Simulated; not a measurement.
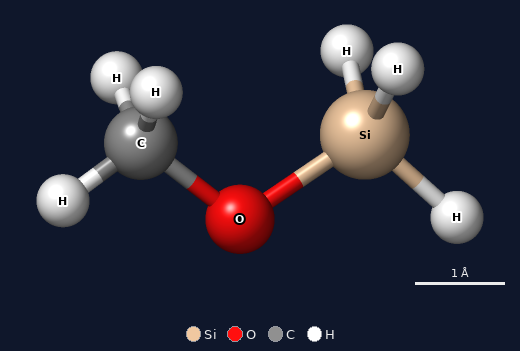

**Figure 1.** The starting structure (ball-and-stick view, seen at a tilt). Bond lengths as drawn: C–H 1.11 Å, C–O 1.46 Å, H–Si 1.44 to 1.45 Å and O–Si 1.73 Å.

## Molecular dynamics of CH₆OSi (part 1 of 3)

System: CH₆OSi.
Method: RKS B3LYP-D4/STO-3G.

It belongs to a series of runs on one base structure; here: dynamics from the start.

Input file
```yaml
crystal:
  periodic: [false, false, false]
  atoms:
    - { symbol: Si, position_ang: [-0.01863, -0.005424, 0.053804] }
    - { symbol: O, position_ang: [0.222794, -0.304359, 1.736096] }
    - { symbol: C, position_ang: [-1.068591, -0.374219, 2.418291] }
    - { symbol: H, position_ang: [-1.72166, -1.197728, 2.046957] }
    - { symbol: H, position_ang: [-0.866535, -0.566445, 3.491375] }
    - { symbol: H, position_ang: [-1.656418, 0.570581, 2.351373] }
    - { symbol: H, position_ang: [1.302046, 0.053131, -0.525096] }
    - { symbol: H, position_ang: [-0.717705, 1.245617, -0.167901] }
    - { symbol: H, position_ang: [-0.7888, -1.065154, -0.567899] }
basis:
  gaussian: { orbitals: STO-3G }
hamiltonian:
  xc: b3lyp
  dispersion: d4
md:
  timestep: 1.0
  n_steps: 250
  ensemble: nve
  temperature: 400.0
  initial_velocities: maxwell_boltzmann
  seed: 915634
```

Launch command:
```bash
dft run input.yaml --threads 1 --pin off --max-ram 2048MiB --backend cpu --events-out ev --progress --plain --runs-dir out
```

What the program printed
```
Engine: dft, aarch64-unknown-linux-gnu
Functional definition: B3LYP
  parameter a0 = 0.2
  parameter ax = 0.72
  parameter ac = 0.81
  exchange = (1 - a0 - ax)*slater_x + ax*b88_x + a0*exact_x
  correlation = (1 - ac)*vwn_rpa_c + ac*lyp_c
354 factors; integrals over basis functions are off by at most 8.0e-6 eV
mean field evaluation 1: about -10925.3718 eV, gradient 2.2e1 eV
mean field evaluation 2: about -10924.8540 eV, gradient 2.8e1 eV
mean field evaluation 4: about -10927.0212 eV, gradient 3.7e-1 eV
mean field evaluation 8: about -10926.9867 eV, gradient 2.3e-2 eV
mean field -10926.98669510 eV, -401.5593544672 hartree, gradient 1.2e-5 eV, S^2 0.000000; 0 other end points of the search recorded, 0 dependent functions left out
the calculation of the forces begins
reference -10926.98686057 eV, -401.5593605484 hartree; 17, 17 occupied and 8, 8 virtual orbitals, 354 factors
md step     0: t =     0.00 fs  T =   400.0 K  F+E_penalty+E_count = -10927.19850158 eV  E_kin = 0.361928 eV  conserved = -10926.83657358 eV  (20 SCF iters)
these checks for a lower state are left out or cut short: starts, cluster_reference, orbital_swaps, neighbouring_geometries, increment
354 factors; integrals over basis functions are off by at most 7.9e-6 eV
mean field evaluation 16: about -10926.9068 eV, gradient 1.4e-1 eV
mean field -10926.90688746 eV, -401.5564215907 hartree, gradient 2.0e-5 eV, S^2 0.000000; 0 other end points of the search recorded, 0 dependent functions left out
the calculation of the forces begins
reference -10926.90705316 eV, -401.5564276800 hartree; 17, 17 occupied and 8, 8 virtual orbitals, 354 factors
md step     1: t =     1.00 fs  T =   320.9 K  F+E_penalty+E_count = -10927.11817111 eV  E_kin = 0.290355 eV  conserved = -10926.82781618 eV  (25 SCF iters, 3 dispersion substeps)
[... from here on the SCF iterations and repeated set-up lines of each step are left out, up to the last step ...]
md step     2: t =     2.00 fs  T =   181.4 K  F+E_penalty+E_count = -10926.98217339 eV  E_kin = 0.164106 eV  conserved = -10926.81806738 eV  (25 SCF iters, 3 dispersion substeps)
md step     3: t =     3.00 fs  T =   130.7 K  F+E_penalty+E_count = -10926.93495326 eV  E_kin = 0.118252 eV  conserved = -10926.81670130 eV  (25 SCF iters, 3 dispersion substeps)
md step     4: t =     4.00 fs  T =   195.7 K  F+E_penalty+E_count = -10926.99992605 eV  E_kin = 0.177103 eV  conserved = -10926.82282281 eV  (26 SCF iters, 3 dispersion substeps)
md step     5: t =     5.00 fs  T =   281.0 K  F+E_penalty+E_count = -10927.08481276 eV  E_kin = 0.254268 eV  conserved = -10926.83054464 eV  (25 SCF iters, 3 dispersion substeps)
md step     6: t =     6.00 fs  T =   267.4 K  F+E_penalty+E_count = -10927.07498485 eV  E_kin = 0.241962 eV  conserved = -10926.83302260 eV  (26 SCF iters, 3 dispersion substeps)
md step     7: t =     7.00 fs  T =   145.1 K  F+E_penalty+E_count = -10926.95308517 eV  E_kin = 0.131320 eV  conserved = -10926.82176469 eV  (26 SCF iters, 3 dispersion substeps)
md step     8: t =     8.00 fs  T =    87.7 K  F+E_penalty+E_count = -10926.89235507 eV  E_kin = 0.079391 eV  conserved = -10926.81296410 eV  (26 SCF iters, 3 dispersion substeps)
md step     9: t =     9.00 fs  T =   196.2 K  F+E_penalty+E_count = -10927.00494852 eV  E_kin = 0.177515 eV  conserved = -10926.82743303 eV  (26 SCF iters, 3 dispersion substeps)
md step    10: t =    10.00 fs  T =   290.1 K  F+E_penalty+E_count = -10927.09795799 eV  E_kin = 0.262450 eV  conserved = -10926.83550764 eV  (26 SCF iters, 3 dispersion substeps)
md step    11: t =    11.00 fs  T =   236.2 K  F+E_penalty+E_count = -10927.04117448 eV  E_kin = 0.213708 eV  conserved = -10926.82746603 eV  (26 SCF iters, 3 dispersion substeps)
md step    12: t =    12.00 fs  T =   129.9 K  F+E_penalty+E_count = -10926.93619573 eV  E_kin = 0.117497 eV  conserved = -10926.81869829 eV  (25 SCF iters, 3 dispersion substeps)
md step    13: t =    13.00 fs  T =   102.4 K  F+E_penalty+E_count = -10926.91109156 eV  E_kin = 0.092693 eV  conserved = -10926.81839828 eV  (26 SCF iters, 3 dispersion substeps)
md step    14: t =    14.00 fs  T =   167.9 K  F+E_penalty+E_count = -10926.97517983 eV  E_kin = 0.151916 eV  conserved = -10926.82326427 eV  (25 SCF iters, 3 dispersion substeps)
md step    15: t =    15.00 fs  T =   248.0 K  F+E_penalty+E_count = -10927.05345692 eV  E_kin = 0.224366 eV  conserved = -10926.82909126 eV  (21 SCF iters, 3 dispersion substeps)
md step    16: t =    16.00 fs  T =   249.5 K  F+E_penalty+E_count = -10927.05760229 eV  E_kin = 0.225783 eV  conserved = -10926.83181883 eV  (25 SCF iters, 3 dispersion substeps)
md step    17: t =    17.00 fs  T =   159.1 K  F+E_penalty+E_count = -10926.96638919 eV  E_kin = 0.143956 eV  conserved = -10926.82243302 eV  (26 SCF iters, 3 dispersion substeps)
md step    18: t =    18.00 fs  T =   125.1 K  F+E_penalty+E_count = -10926.92730550 eV  E_kin = 0.113185 eV  conserved = -10926.81412030 eV  (26 SCF iters, 3 dispersion substeps)
md step    19: t =    19.00 fs  T =   237.2 K  F+E_penalty+E_count = -10927.04328394 eV  E_kin = 0.214642 eV  conserved = -10926.82864243 eV  (25 SCF iters, 3 dispersion substeps)
md step    20: t =    20.00 fs  T =   315.5 K  F+E_penalty+E_count = -10927.12171858 eV  E_kin = 0.285474 eV  conserved = -10926.83624450 eV  (26 SCF iters, 3 dispersion substeps)
md step    21: t =    21.00 fs  T =   239.1 K  F+E_penalty+E_count = -10927.04265879 eV  E_kin = 0.216336 eV  conserved = -10926.82632261 eV  (26 SCF iters, 3 dispersion substeps)
md step    22: t =    22.00 fs  T =   127.5 K  F+E_penalty+E_count = -10926.93310407 eV  E_kin = 0.115378 eV  conserved = -10926.81772634 eV  (26 SCF iters, 3 dispersion substeps)
md step    23: t =    23.00 fs  T =   109.7 K  F+E_penalty+E_count = -10926.91856464 eV  E_kin = 0.099264 eV  conserved = -10926.81930041 eV  (26 SCF iters, 3 dispersion substeps)
md step    24: t =    24.00 fs  T =   175.1 K  F+E_penalty+E_count = -10926.98262707 eV  E_kin = 0.158445 eV  conserved = -10926.82418172 eV  (25 SCF iters, 3 dispersion substeps)
md step    25: t =    25.00 fs  T =   243.0 K  F+E_penalty+E_count = -10927.04836148 eV  E_kin = 0.219828 eV  conserved = -10926.82853324 eV  (26 SCF iters, 3 dispersion substeps)
md step    26: t =    26.00 fs  T =   239.4 K  F+E_penalty+E_count = -10927.04726730 eV  E_kin = 0.216646 eV  conserved = -10926.83062122 eV  (25 SCF iters, 3 dispersion substeps)
md step    27: t =    27.00 fs  T =   155.2 K  F+E_penalty+E_count = -10926.96374648 eV  E_kin = 0.140464 eV  conserved = -10926.82328260 eV  (25 SCF iters, 3 dispersion substeps)
md step    28: t =    28.00 fs  T =   114.0 K  F+E_penalty+E_count = -10926.91793572 eV  E_kin = 0.103157 eV  conserved = -10926.81477896 eV  (26 SCF iters, 3 dispersion substeps)
md step    29: t =    29.00 fs  T =   210.9 K  F+E_penalty+E_count = -10927.01745155 eV  E_kin = 0.190833 eV  conserved = -10926.82661808 eV  (25 SCF iters, 3 dispersion substeps)
md step    30: t =    30.00 fs  T =   296.9 K  F+E_penalty+E_count = -10927.10432401 eV  E_kin = 0.268611 eV  conserved = -10926.83571298 eV  (25 SCF iters, 3 dispersion substeps)
md step    31: t =    31.00 fs  T =   240.3 K  F+E_penalty+E_count = -10927.04460619 eV  E_kin = 0.217453 eV  conserved = -10926.82715340 eV  (25 SCF iters, 3 dispersion substeps)
md step    32: t =    32.00 fs  T =   137.8 K  F+E_penalty+E_count = -10926.94397605 eV  E_kin = 0.124673 eV  conserved = -10926.81930311 eV  (21 SCF iters, 3 dispersion substeps)
md step    33: t =    33.00 fs  T =   105.4 K  F+E_penalty+E_count = -10926.91601455 eV  E_kin = 0.095323 eV  conserved = -10926.82069151 eV  (26 SCF iters, 3 dispersion substeps)
md step    34: t =    34.00 fs  T =   137.5 K  F+E_penalty+E_count = -10926.94801990 eV  E_kin = 0.124399 eV  conserved = -10926.82362105 eV  (25 SCF iters, 3 dispersion substeps)
md step    35: t =    35.00 fs  T =   181.3 K  F+E_penalty+E_count = -10926.99051299 eV  E_kin = 0.164037 eV  conserved = -10926.82647572 eV  (24 SCF iters, 3 dispersion substeps)
md step    36: t =    36.00 fs  T =   185.0 K  F+E_penalty+E_count = -10926.99638303 eV  E_kin = 0.167355 eV  conserved = -10926.82902794 eV  (25 SCF iters, 3 dispersion substeps)
md step    37: t =    37.00 fs  T =   129.6 K  F+E_penalty+E_count = -10926.94125045 eV  E_kin = 0.117303 eV  conserved = -10926.82394734 eV  (25 SCF iters, 3 dispersion substeps)
md step    38: t =    38.00 fs  T =   104.9 K  F+E_penalty+E_count = -10926.91133446 eV  E_kin = 0.094872 eV  conserved = -10926.81646228 eV  (25 SCF iters, 3 dispersion substeps)
md step    39: t =    39.00 fs  T =   192.8 K  F+E_penalty+E_count = -10927.00077124 eV  E_kin = 0.174466 eV  conserved = -10926.82630484 eV  (25 SCF iters, 3 dispersion substeps)
md step    40: t =    40.00 fs  T =   270.2 K  F+E_penalty+E_count = -10927.07889778 eV  E_kin = 0.244500 eV  conserved = -10926.83439788 eV  (25 SCF iters, 3 dispersion substeps)
md step    41: t =    41.00 fs  T =   228.4 K  F+E_penalty+E_count = -10927.03208702 eV  E_kin = 0.206636 eV  conserved = -10926.82545114 eV  (25 SCF iters, 3 dispersion substeps)
md step    42: t =    42.00 fs  T =   168.3 K  F+E_penalty+E_count = -10926.97141010 eV  E_kin = 0.152277 eV  conserved = -10926.81913326 eV  (25 SCF iters, 3 dispersion substeps)
md step    43: t =    43.00 fs  T =   181.1 K  F+E_penalty+E_count = -10926.98685406 eV  E_kin = 0.163900 eV  conserved = -10926.82295411 eV  (26 SCF iters, 3 dispersion substeps)
md step    44: t =    44.00 fs  T =   226.9 K  F+E_penalty+E_count = -10927.03087882 eV  E_kin = 0.205331 eV  conserved = -10926.82554734 eV  (25 SCF iters, 3 dispersion substeps)
md step    45: t =    45.00 fs  T =   254.9 K  F+E_penalty+E_count = -10927.05678940 eV  E_kin = 0.230615 eV  conserved = -10926.82617398 eV  (26 SCF iters, 3 dispersion substeps)
md step    46: t =    46.00 fs  T =   245.6 K  F+E_penalty+E_count = -10927.04937068 eV  E_kin = 0.222261 eV  conserved = -10926.82710945 eV  (25 SCF iters, 3 dispersion substeps)
md step    47: t =    47.00 fs  T =   200.8 K  F+E_penalty+E_count = -10927.00521987 eV  E_kin = 0.181687 eV  conserved = -10926.82353301 eV  (26 SCF iters, 3 dispersion substeps)
md step    48: t =    48.00 fs  T =   187.1 K  F+E_penalty+E_count = -10926.98747268 eV  E_kin = 0.169276 eV  conserved = -10926.81819634 eV  (25 SCF iters, 3 dispersion substeps)
md step    49: t =    49.00 fs  T =   259.5 K  F+E_penalty+E_count = -10927.06165838 eV  E_kin = 0.234808 eV  conserved = -10926.82685080 eV  (21 SCF iters, 3 dispersion substeps)
md step    50: t =    50.00 fs  T =   305.2 K  F+E_penalty+E_count = -10927.11080952 eV  E_kin = 0.276153 eV  conserved = -10926.83465634 eV  (25 SCF iters, 3 dispersion substeps)
md step    51: t =    51.00 fs  T =   229.9 K  F+E_penalty+E_count = -10927.03301032 eV  E_kin = 0.207979 eV  conserved = -10926.82503143 eV  (26 SCF iters, 3 dispersion substeps)
md step    52: t =    52.00 fs  T =   147.2 K  F+E_penalty+E_count = -10926.95170829 eV  E_kin = 0.133169 eV  conserved = -10926.81853939 eV  (26 SCF iters, 3 dispersion substeps)
md step    53: t =    53.00 fs  T =   149.9 K  F+E_penalty+E_count = -10926.95905519 eV  E_kin = 0.135649 eV  conserved = -10926.82340581 eV  (26 SCF iters, 3 dispersion substeps)
md step    54: t =    54.00 fs  T =   184.6 K  F+E_penalty+E_count = -10926.99299165 eV  E_kin = 0.167058 eV  conserved = -10926.82593343 eV  (25 SCF iters, 3 dispersion substeps)
md step    55: t =    55.00 fs  T =   198.0 K  F+E_penalty+E_count = -10927.00512249 eV  E_kin = 0.179174 eV  conserved = -10926.82594806 eV  (26 SCF iters, 3 dispersion substeps)
md step    56: t =    56.00 fs  T =   179.8 K  F+E_penalty+E_count = -10926.98878874 eV  E_kin = 0.162730 eV  conserved = -10926.82605922 eV  (26 SCF iters, 3 dispersion substeps)
md step    57: t =    57.00 fs  T =   144.0 K  F+E_penalty+E_count = -10926.95238492 eV  E_kin = 0.130269 eV  conserved = -10926.82211604 eV  (26 SCF iters, 3 dispersion substeps)
md step    58: t =    58.00 fs  T =   156.8 K  F+E_penalty+E_count = -10926.96056595 eV  E_kin = 0.141872 eV  conserved = -10926.81869443 eV  (25 SCF iters, 3 dispersion substeps)
md step    59: t =    59.00 fs  T =   247.3 K  F+E_penalty+E_count = -10927.05199392 eV  E_kin = 0.223761 eV  conserved = -10926.82823334 eV  (26 SCF iters, 3 dispersion substeps)
md step    60: t =    60.00 fs  T =   291.4 K  F+E_penalty+E_count = -10927.09802177 eV  E_kin = 0.263686 eV  conserved = -10926.83433611 eV  (26 SCF iters, 3 dispersion substeps)
md step    61: t =    61.00 fs  T =   220.0 K  F+E_penalty+E_count = -10927.02237402 eV  E_kin = 0.199100 eV  conserved = -10926.82327365 eV  (26 SCF iters, 3 dispersion substeps)
md step    62: t =    62.00 fs  T =   167.2 K  F+E_penalty+E_count = -10926.96977831 eV  E_kin = 0.151316 eV  conserved = -10926.81846230 eV  (25 SCF iters, 3 dispersion substeps)
md step    63: t =    63.00 fs  T =   202.1 K  F+E_penalty+E_count = -10927.00873188 eV  E_kin = 0.182867 eV  conserved = -10926.82586461 eV  (26 SCF iters, 3 dispersion substeps)
md step    64: t =    64.00 fs  T =   235.8 K  F+E_penalty+E_count = -10927.04094830 eV  E_kin = 0.213322 eV  conserved = -10926.82762653 eV  (26 SCF iters, 3 dispersion substeps)
md step    65: t =    65.00 fs  T =   221.1 K  F+E_penalty+E_count = -10927.02552394 eV  E_kin = 0.200042 eV  conserved = -10926.82548221 eV  (26 SCF iters, 3 dispersion substeps)
md step    66: t =    66.00 fs  T =   180.1 K  F+E_penalty+E_count = -10926.98710429 eV  E_kin = 0.162999 eV  conserved = -10926.82410527 eV  (20 SCF iters, 3 dispersion substeps)
md step    67: t =    67.00 fs  T =   147.6 K  F+E_penalty+E_count = -10926.95458217 eV  E_kin = 0.133549 eV  conserved = -10926.82103365 eV  (26 SCF iters, 3 dispersion substeps)
md step    68: t =    68.00 fs  T =   174.6 K  F+E_penalty+E_count = -10926.97781412 eV  E_kin = 0.158014 eV  conserved = -10926.81980033 eV  (25 SCF iters, 3 dispersion substeps)
md step    69: t =    69.00 fs  T =   261.3 K  F+E_penalty+E_count = -10927.06537031 eV  E_kin = 0.236411 eV  conserved = -10926.82895958 eV  (25 SCF iters, 3 dispersion substeps)
md step    70: t =    70.00 fs  T =   284.5 K  F+E_penalty+E_count = -10927.09181763 eV  E_kin = 0.257392 eV  conserved = -10926.83442535 eV  (25 SCF iters, 3 dispersion substeps)
md step    71: t =    71.00 fs  T =   190.4 K  F+E_penalty+E_count = -10926.99485907 eV  E_kin = 0.172314 eV  conserved = -10926.82254532 eV  (25 SCF iters, 3 dispersion substeps)
md step    72: t =    72.00 fs  T =   131.7 K  F+E_penalty+E_count = -10926.93604267 eV  E_kin = 0.119163 eV  conserved = -10926.81687993 eV  (25 SCF iters, 3 dispersion substeps)
md step    73: t =    73.00 fs  T =   185.6 K  F+E_penalty+E_count = -10926.99413318 eV  E_kin = 0.167971 eV  conserved = -10926.82616225 eV  (25 SCF iters, 3 dispersion substeps)
md step    74: t =    74.00 fs  T =   238.2 K  F+E_penalty+E_count = -10927.04491550 eV  E_kin = 0.215572 eV  conserved = -10926.82934310 eV  (25 SCF iters, 3 dispersion substeps)
md step    75: t =    75.00 fs  T =   219.3 K  F+E_penalty+E_count = -10927.02495765 eV  E_kin = 0.198387 eV  conserved = -10926.82657104 eV  (25 SCF iters, 3 dispersion substeps)
md step    76: t =    76.00 fs  T =   158.5 K  F+E_penalty+E_count = -10926.96681533 eV  E_kin = 0.143422 eV  conserved = -10926.82339290 eV  (26 SCF iters, 3 dispersion substeps)
md step    77: t =    77.00 fs  T =   116.6 K  F+E_penalty+E_count = -10926.92498712 eV  E_kin = 0.105515 eV  conserved = -10926.81947255 eV  (25 SCF iters, 3 dispersion substeps)
md step    78: t =    78.00 fs  T =   154.6 K  F+E_penalty+E_count = -10926.95969457 eV  E_kin = 0.139917 eV  conserved = -10926.81977727 eV  (25 SCF iters, 3 dispersion substeps)
md step    79: t =    79.00 fs  T =   252.6 K  F+E_penalty+E_count = -10927.05838328 eV  E_kin = 0.228519 eV  conserved = -10926.82986477 eV  (26 SCF iters, 3 dispersion substeps)
md step    80: t =    80.00 fs  T =   271.3 K  F+E_penalty+E_count = -10927.08071772 eV  E_kin = 0.245509 eV  conserved = -10926.83520826 eV  (25 SCF iters, 3 dispersion substeps)
md step    81: t =    81.00 fs  T =   160.0 K  F+E_penalty+E_count = -10926.96711004 eV  E_kin = 0.144732 eV  conserved = -10926.82237831 eV  (25 SCF iters, 3 dispersion substeps)
md step    82: t =    82.00 fs  T =    90.7 K  F+E_penalty+E_count = -10926.89727892 eV  E_kin = 0.082075 eV  conserved = -10926.81520420 eV  (21 SCF iters, 3 dispersion substeps)
md step    83: t =    83.00 fs  T =   157.5 K  F+E_penalty+E_count = -10926.96880613 eV  E_kin = 0.142499 eV  conserved = -10926.82630741 eV  (26 SCF iters, 3 dispersion substeps)
md step    84: t =    84.00 fs  T =   225.6 K  F+E_penalty+E_count = -10927.03461243 eV  E_kin = 0.204101 eV  conserved = -10926.83051144 eV  (25 SCF iters, 3 dispersion substeps)
md step    85: t =    85.00 fs  T =   207.4 K  F+E_penalty+E_count = -10927.01438109 eV  E_kin = 0.187622 eV  conserved = -10926.82675893 eV  (25 SCF iters, 3 dispersion substeps)
md step    86: t =    86.00 fs  T =   144.2 K  F+E_penalty+E_count = -10926.95284752 eV  E_kin = 0.130502 eV  conserved = -10926.82234521 eV  (26 SCF iters, 3 dispersion substeps)
md step    87: t =    87.00 fs  T =   113.8 K  F+E_penalty+E_count = -10926.92147951 eV  E_kin = 0.103006 eV  conserved = -10926.81847386 eV  (25 SCF iters, 3 dispersion substeps)
md step    88: t =    88.00 fs  T =   175.9 K  F+E_penalty+E_count = -10926.97898511 eV  E_kin = 0.159173 eV  conserved = -10926.81981186 eV  (26 SCF iters, 3 dispersion substeps)
md step    89: t =    89.00 fs  T =   296.9 K  F+E_penalty+E_count = -10927.09860039 eV  E_kin = 0.268602 eV  conserved = -10926.82999849 eV  (26 SCF iters, 3 dispersion substeps)
md step    90: t =    90.00 fs  T =   331.3 K  F+E_penalty+E_count = -10927.13585131 eV  E_kin = 0.299748 eV  conserved = -10926.83610322 eV  (25 SCF iters, 3 dispersion substeps)
md step    91: t =    91.00 fs  T =   219.1 K  F+E_penalty+E_count = -10927.02190503 eV  E_kin = 0.198288 eV  conserved = -10926.82361668 eV  (25 SCF iters, 3 dispersion substeps)
md step    92: t =    92.00 fs  T =   137.1 K  F+E_penalty+E_count = -10926.93812539 eV  E_kin = 0.124067 eV  conserved = -10926.81405885 eV  (25 SCF iters, 3 dispersion substeps)
md step    93: t =    93.00 fs  T =   206.0 K  F+E_penalty+E_count = -10927.01236636 eV  E_kin = 0.186373 eV  conserved = -10926.82599344 eV  (25 SCF iters, 3 dispersion substeps)
md step    94: t =    94.00 fs  T =   282.5 K  F+E_penalty+E_count = -10927.08785323 eV  E_kin = 0.255612 eV  conserved = -10926.83224079 eV  (26 SCF iters, 3 dispersion substeps)
md step    95: t =    95.00 fs  T =   250.8 K  F+E_penalty+E_count = -10927.05497563 eV  E_kin = 0.226943 eV  conserved = -10926.82803281 eV  (25 SCF iters, 3 dispersion substeps)
md step    96: t =    96.00 fs  T =   156.2 K  F+E_penalty+E_count = -10926.96299136 eV  E_kin = 0.141304 eV  conserved = -10926.82168710 eV  (25 SCF iters, 3 dispersion substeps)
md step    97: t =    97.00 fs  T =   102.5 K  F+E_penalty+E_count = -10926.90995164 eV  E_kin = 0.092770 eV  conserved = -10926.81718179 eV  (26 SCF iters, 3 dispersion substeps)
md step    98: t =    98.00 fs  T =   158.0 K  F+E_penalty+E_count = -10926.96280049 eV  E_kin = 0.142941 eV  conserved = -10926.81985949 eV  (26 SCF iters, 3 dispersion substeps)
md step    99: t =    99.00 fs  T =   273.7 K  F+E_penalty+E_count = -10927.07763056 eV  E_kin = 0.247606 eV  conserved = -10926.83002458 eV  (21 SCF iters, 3 dispersion substeps)
```

Run time: the B3LYP-D4/STO-3G dynamics run behind this (9 atoms in its input) took 4.4 min of wall time on one thread of Arm Neoverse V2, with a peak memory of 0.077 GiB. The host was shared, so the time is rough. The program was a development build.
